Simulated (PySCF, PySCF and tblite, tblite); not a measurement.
# C₃H₇BF₂O₂: conformers and averaged spectra

Aim: find the conformers of C₃H₇BF₂O₂ (`OB(O)CCC(F)F`), weigh them, and average their properties.

Computed with tblite 0.8.0 (tight binding) and PySCF 2.14.0 (DFT, with response routines of our own); each step states its level. Atoms count from 0 throughout.

## Step 1: The molecule as given

15 atoms, charge 0, multiplicity 1; geometry from: UFF geometry.

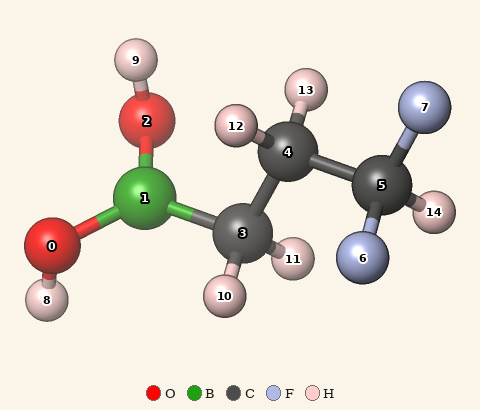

The starting geometry (oxygen red, boron green, carbon dark grey, fluorine light blue, hydrogen pink), atoms numbered.

## Step 2: GFN2-xTB relaxation, conformer 1

The job: settings as JSON, then the geometry in Å.

```
{"job": {"xc": "GFN2-xTB", "basis": "xTB", "kind": "relax"}, "charge": 0, "multiplicity": 1}
O     -1.767100    -1.939800     1.252600
B     -1.509900    -0.832500     0.321200
O     -2.585800     0.033900    -0.092800
C     -0.028300    -0.600700    -0.236200
C      0.514700     0.762600     0.193500
C      1.926500     0.986400    -0.348200
F      2.804200     0.072300     0.209200
F      2.358700     2.267600    -0.013600
H     -2.001400    -2.706200     0.670500
H     -2.613300     0.766000     0.578000
H      0.626700    -1.412400     0.168700
H     -0.058500    -0.690900    -1.333700
H      0.524700     0.848800     1.305600
H     -0.139300     1.563600    -0.220300
H      1.943700     0.889000    -1.449200
```

On the command line:

```bash
> OMP_NUM_THREADS=1 python ens_run.py task.json out
```

One launch serves the whole session.

What it wrote:

```text
step      E/eV     max force
  0    -785.40793    2.865
  1    -785.71259    1.754
  2    -785.83445    0.994
  3    -785.86002    0.627
  4    -785.88881    0.386
  5    -785.89926    0.345
  6    -785.93434    0.545
  7    -785.95406    0.440
  8    -785.97054    0.376
  9    -785.98492    0.452
 10    -786.00647    0.641
 11    -786.03485    0.717
 12    -786.06867    0.650
 13    -786.12295    0.532
 14    -786.15087    0.805
 15    -786.05427    3.274
 16    -786.21068    0.539
 17    -786.23189    0.486
 18    -786.27816    1.118
 19    -786.29664    0.337
 20    -786.31586    0.277
 21    -786.32804    0.176
 22    -786.33115    0.185
 23    -786.33445    0.182
 24    -786.33718    0.154
 25    -786.33931    0.141
 26    -786.34138    0.139
 27    -786.34387    0.160
 28    -786.34756    0.189
 29    -786.35290    0.214
 30    -786.35973    0.287
 31    -786.36836    0.437
 32    -786.38159    0.697
 33    -786.40500    0.893
 34    -786.45122    0.947
 35    -786.53938    1.444
 36    -786.46581    2.892
 37    -786.64406    1.236
 38    -786.68741    0.757
 39    -786.73330    0.768
 40    -786.78211    0.917
 41    -786.80257    0.389
 42    -786.81391    0.646
 43    -786.82234    0.207
 44    -786.82760    0.218
 45    -786.83448    0.140
 46    -786.83686    0.147
 47    -786.84136    0.145
 48    -786.84546    0.146
 49    -786.84993    0.157
 50    -786.85314    0.142
 51    -786.85594    0.143
 52    -786.85833    0.124
 53    -786.86010    0.101
 54    -786.86122    0.078
 55    -786.86193    0.073
 56    -786.86264    0.069
 57    -786.86366    0.072
 58    -786.86469    0.086
 59    -786.86547    0.092
 60    -786.86606    0.090
 61    -786.86671    0.081
 62    -786.86759    0.068
 63    -786.86853    0.068
 64    -786.86921    0.061
 65    -786.86970    0.053
 66    -786.87023    0.061
 67    -786.87088    0.091
 68    -786.87154    0.068
 69    -786.87203    0.067
 70    -786.87232    0.052
 71    -786.87251    0.034
 72    -786.87251    0.034
 73    -786.87256    0.026
 74    -786.87263    0.015
 75    -786.87266    0.013
 76    -786.87268    0.011
 77    -786.87270    0.010
 78    -786.87272    0.012
 79    -786.87274    0.012
 80    -786.87276    0.011
 81    -786.87277    0.007
 82    -786.87278    0.008
 83    -786.87279    0.009
 84    -786.87280    0.009
 85    -786.87281    0.009
 86    -786.87282    0.011
 87    -786.87284    0.012
 88    -786.87286    0.014
 89    -786.87290    0.016
 90    -786.87294    0.017
 91    -786.87298    0.018
 92    -786.87303    0.022
 93    -786.87310    0.024
 94    -786.87318    0.021
 95    -786.87325    0.018
 96    -786.87332    0.017
 97    -786.87338    0.022
 98    -786.87346    0.026
 99    -786.87356    0.023
100    -786.87364    0.020
101    -786.87372    0.021
102    -786.87380    0.028
103    -786.87389    0.026
104    -786.87398    0.024
105    -786.87407    0.023
106    -786.87417    0.034
107    -786.87426    0.033
108    -786.87432    0.018
109    -786.87435    0.015
110    -786.87437    0.015
111    -786.87440    0.017
112    -786.87444    0.017
113    -786.87448    0.018
114    -786.87452    0.022
115    -786.87459    0.026
116    -786.87471    0.031
117    -786.87483    0.026
118    -786.87494    0.024
119    -786.87502    0.024
120    -786.87511    0.031
121    -786.87523    0.049
122    -786.87537    0.035
123    -786.87554    0.032
124    -786.87571    0.027
125    -786.87582    0.032
126    -786.87603    0.034
127    -786.87621    0.035
128    -786.87637    0.037
129    -786.87650    0.042
130    -786.87664    0.050
131    -786.87681    0.032
132    -786.87704    0.020
133    -786.87712    0.019
134    -786.87720    0.020
135    -786.87724    0.018
136    -786.87728    0.013
137    -786.87731    0.018
138    -786.87733    0.010
139    -786.87735    0.009
140    -786.87735    0.008
141    -786.87737    0.010
142    -786.87738    0.010
143    -786.87739    0.011
144    -786.87740    0.010
145    -786.87741    0.009
146    -786.87743    0.009
147    -786.87744    0.009
148    -786.87745    0.010
149    -786.87745    0.008
150    -786.87746    0.007
151    -786.87747    0.008
152    -786.87748    0.007
153    -786.87748    0.005
154    -786.87748    0.004
```

Run time: 1.4 s. Hardware: 1 thread of Intel Xeon Platinum 8259CL at 2.50GHz, shared host.

The energy fell by 1.470 eV, and the atoms moved 0.46 Å (root mean square).

GFN2-xTB relaxation, conformer 2:

The job: settings as JSON, then the geometry in Å.

```
{"job": {"xc": "GFN2-xTB", "basis": "xTB", "kind": "relax"}, "charge": 0, "multiplicity": 1}
O     -1.753000    -1.454800     0.920800
B     -1.443600    -0.363500    -0.012600
O     -2.260700     0.829600    -0.029400
C     -0.191800    -0.499300    -1.000900
C      0.868800     0.584400    -0.773200
C      1.687900     0.403700     0.498300
F      2.296200    -0.837900     0.516500
F      0.904100     0.555400     1.627500
H     -2.376200    -2.039500     0.417300
H     -1.862000     1.439700     0.636600
H      0.260900    -1.515200    -0.879000
H     -0.582500    -0.434500    -2.028600
H      0.389500     1.593000    -0.769300
H      1.574500     0.558100    -1.646300
H      2.483700     1.188600     0.534900
```

What it wrote:

```text
step      E/eV     max force
  0    -785.37301    2.957
  1    -785.68364    1.767
  2    -785.81118    1.050
  3    -785.83728    0.634
  4    -785.86464    0.386
  5    -785.87547    0.330
  6    -785.90983    0.559
  7    -785.92832    0.451
  8    -785.94421    0.351
  9    -785.95746    0.424
 10    -785.98186    0.691
 11    -786.01419    1.288
 12    -786.05542    0.876
 13    -786.13314    0.958
 14    -786.21496    1.220
 15    -786.27043    1.120
 16    -786.37397    1.357
 17    -786.44356    1.991
 18    -786.52297    0.744
 19    -786.58721    0.934
 20    -786.66267    1.408
 21    -786.69784    0.554
 22    -786.73052    0.697
 23    -786.75691    0.691
 24    -786.77723    0.442
 25    -786.79648    0.313
 26    -786.80576    0.286
 27    -786.81244    0.282
 28    -786.81795    0.211
 29    -786.82342    0.217
 30    -786.82824    0.155
 31    -786.83202    0.167
 32    -786.83514    0.144
 33    -786.83775    0.115
 34    -786.83988    0.149
 35    -786.84174    0.161
 36    -786.84368    0.195
 37    -786.84578    0.140
 38    -786.84785    0.128
 39    -786.84940    0.116
 40    -786.85068    0.081
 41    -786.85178    0.065
 42    -786.85243    0.058
 43    -786.85276    0.060
 44    -786.85305    0.052
 45    -786.85344    0.053
 46    -786.85385    0.061
 47    -786.85420    0.054
 48    -786.85450    0.048
 49    -786.85481    0.049
 50    -786.85510    0.043
 51    -786.85528    0.028
 52    -786.85528    0.028
 53    -786.85533    0.026
 54    -786.85543    0.025
 55    -786.85550    0.028
 56    -786.85559    0.022
 57    -786.85566    0.020
 58    -786.85573    0.019
 59    -786.85579    0.022
 60    -786.85587    0.022
 61    -786.85595    0.024
 62    -786.85605    0.027
 63    -786.85616    0.033
 64    -786.85630    0.041
 65    -786.85646    0.033
 66    -786.85657    0.024
 67    -786.85665    0.020
 68    -786.85673    0.024
 69    -786.85683    0.029
 70    -786.85696    0.026
 71    -786.85709    0.027
 72    -786.85722    0.028
 73    -786.85738    0.032
 74    -786.85754    0.031
 75    -786.85769    0.030
 76    -786.85781    0.024
 77    -786.85792    0.029
 78    -786.85808    0.032
 79    -786.85829    0.041
 80    -786.85853    0.044
 81    -786.85877    0.042
 82    -786.85903    0.037
 83    -786.85929    0.039
 84    -786.85949    0.028
 85    -786.85961    0.029
 86    -786.85970    0.034
 87    -786.85980    0.033
 88    -786.85990    0.023
 89    -786.85996    0.018
 90    -786.86000    0.020
 91    -786.86004    0.019
 92    -786.86010    0.022
 93    -786.86018    0.023
 94    -786.86024    0.021
 95    -786.86032    0.024
 96    -786.86042    0.032
 97    -786.86054    0.038
 98    -786.86068    0.031
 99    -786.86081    0.032
100    -786.86094    0.032
101    -786.86106    0.028
102    -786.86116    0.030
103    -786.86126    0.031
104    -786.86137    0.027
105    -786.86154    0.028
106    -786.86175    0.035
107    -786.86185    0.026
108    -786.86195    0.023
109    -786.86202    0.022
110    -786.86209    0.023
111    -786.86215    0.017
112    -786.86221    0.018
113    -786.86226    0.018
114    -786.86232    0.020
115    -786.86237    0.017
116    -786.86241    0.019
117    -786.86246    0.019
118    -786.86250    0.016
119    -786.86254    0.012
120    -786.86256    0.012
121    -786.86258    0.016
122    -786.86262    0.018
123    -786.86267    0.020
124    -786.86273    0.020
125    -786.86277    0.016
126    -786.86280    0.014
127    -786.86283    0.017
128    -786.86287    0.016
129    -786.86297    0.021
130    -786.86302    0.019
131    -786.86308    0.016
132    -786.86313    0.013
133    -786.86317    0.013
134    -786.86322    0.014
135    -786.86327    0.014
136    -786.86332    0.015
137    -786.86337    0.016
138    -786.86340    0.014
139    -786.86343    0.013
140    -786.86346    0.012
141    -786.86349    0.016
142    -786.86352    0.021
143    -786.86356    0.019
144    -786.86360    0.016
145    -786.86365    0.015
146    -786.86369    0.014
147    -786.86373    0.015
148    -786.86376    0.016
149    -786.86381    0.016
150    -786.86386    0.020
151    -786.86390    0.017
152    -786.86393    0.012
153    -786.86395    0.011
154    -786.86397    0.012
155    -786.86401    0.016
156    -786.86405    0.015
157    -786.86410    0.016
158    -786.86415    0.015
159    -786.86418    0.018
160    -786.86421    0.014
161    -786.86424    0.023
162    -786.86429    0.024
163    -786.86437    0.025
164    -786.86443    0.021
165    -786.86449    0.022
166    -786.86452    0.034
167    -786.86456    0.016
168    -786.86459    0.019
169    -786.86466    0.028
170    -786.86470    0.020
171    -786.86478    0.024
172    -786.86484    0.023
173    -786.86486    0.047
174    -786.86493    0.021
175    -786.86500    0.019
176    -786.86512    0.045
177    -786.86519    0.038
178    -786.86540    0.036
179    -786.86517    0.112
180    -786.86561    0.037
181    -786.86573    0.021
182    -786.86574    0.088
183    -786.86602    0.022
184    -786.86613    0.023
185    -786.86601    0.087
186    -786.86637    0.017
187    -786.86645    0.016
188    -786.86656    0.027
189    -786.86661    0.015
190    -786.86663    0.008
191    -786.86664    0.009
192    -786.86665    0.005
193    -786.86665    0.005
194    -786.86666    0.004
```

Wall time 1.6 s (1 thread of Intel Xeon Platinum 8259CL at 2.50GHz, shared host).

The energy fell by 1.494 eV, and the atoms moved 0.66 Å (root mean square).

**GFN2-xTB relaxation, conformer 3**

The job: settings as JSON, then the geometry in Å.

```
{"job": {"xc": "GFN2-xTB", "basis": "xTB", "kind": "relax"}, "charge": 0, "multiplicity": 1}
O     -1.958500     1.302300     0.635400
B     -1.757200    -0.027600     0.075300
O     -2.894100    -0.865300    -0.258600
C     -0.275900    -0.600200    -0.134200
C      0.805800     0.390800     0.308600
C      2.203800    -0.186100     0.105300
F      3.148900     0.719400     0.569700
F      2.452400    -0.424600    -1.229000
H     -1.993100     1.897300    -0.153600
H     -3.098400    -0.643200    -1.204300
H     -0.181800    -1.542500     0.468000
H     -0.157000    -0.861800    -1.199200
H      0.668900     0.650000     1.385700
H      0.721100     1.325100    -0.300200
H      2.310800    -1.125400     0.678400
```

What it wrote:

```text
step      E/eV     max force
  0    -785.36998    2.670
  1    -785.64977    1.593
  2    -785.76540    0.946
  3    -785.78779    0.606
  4    -785.81420    0.369
  5    -785.82693    0.474
  6    -785.89159    0.953
  7    -785.94159    0.984
  8    -786.03448    1.044
  9    -786.11793    0.698
 10    -786.00513    2.586
 11    -786.24079    0.978
 12    -786.29865    0.762
 13    -786.23325    2.506
 14    -786.42250    0.684
 15    -786.46429    0.646
 16    -786.50693    2.172
 17    -786.60661    0.653
 18    -786.65344    0.428
 19    -786.72562    0.772
 20    -786.74481    0.442
 21    -786.77551    0.289
 22    -786.79037    0.379
 23    -786.79757    0.167
 24    -786.80175    0.237
 25    -786.80444    0.116
 26    -786.80640    0.097
 27    -786.80788    0.081
 28    -786.80903    0.077
 29    -786.80987    0.069
 30    -786.81060    0.063
 31    -786.81110    0.050
 32    -786.81137    0.040
 33    -786.81137    0.040
 34    -786.81146    0.037
 35    -786.81188    0.038
 36    -786.81202    0.044
 37    -786.81238    0.046
 38    -786.81259    0.036
 39    -786.81279    0.035
 40    -786.81296    0.034
 41    -786.81318    0.037
 42    -786.81345    0.057
 43    -786.81376    0.056
 44    -786.81404    0.033
 45    -786.81423    0.039
 46    -786.81440    0.038
 47    -786.81457    0.036
 48    -786.81478    0.034
 49    -786.81499    0.039
 50    -786.81522    0.039
 51    -786.81548    0.056
 52    -786.81582    0.060
 53    -786.81619    0.059
 54    -786.81657    0.050
 55    -786.81694    0.051
 56    -786.81734    0.068
 57    -786.81769    0.053
 58    -786.81792    0.033
 59    -786.81803    0.025
 60    -786.81813    0.031
 61    -786.81823    0.033
 62    -786.81832    0.023
 63    -786.81838    0.022
 64    -786.81843    0.019
 65    -786.81849    0.028
 66    -786.81856    0.025
 67    -786.81862    0.020
 68    -786.81866    0.018
 69    -786.81871    0.018
 70    -786.81877    0.022
 71    -786.81885    0.024
 72    -786.81894    0.023
 73    -786.81901    0.022
 74    -786.81906    0.018
 75    -786.81911    0.020
 76    -786.81916    0.022
 77    -786.81922    0.021
 78    -786.81930    0.020
 79    -786.81937    0.022
 80    -786.81943    0.022
 81    -786.81948    0.021
 82    -786.81954    0.028
 83    -786.81959    0.024
 84    -786.81965    0.019
 85    -786.81969    0.020
 86    -786.81974    0.015
 87    -786.81976    0.013
 88    -786.81978    0.007
 89    -786.81978    0.004
```

It took 0.72 s on 1 thread of Intel Xeon Platinum 8259CL at 2.50GHz, shared host.

Gain 1.450 eV; displacement 0.37 Å root mean square.

(Continued in part 2 of 4.)
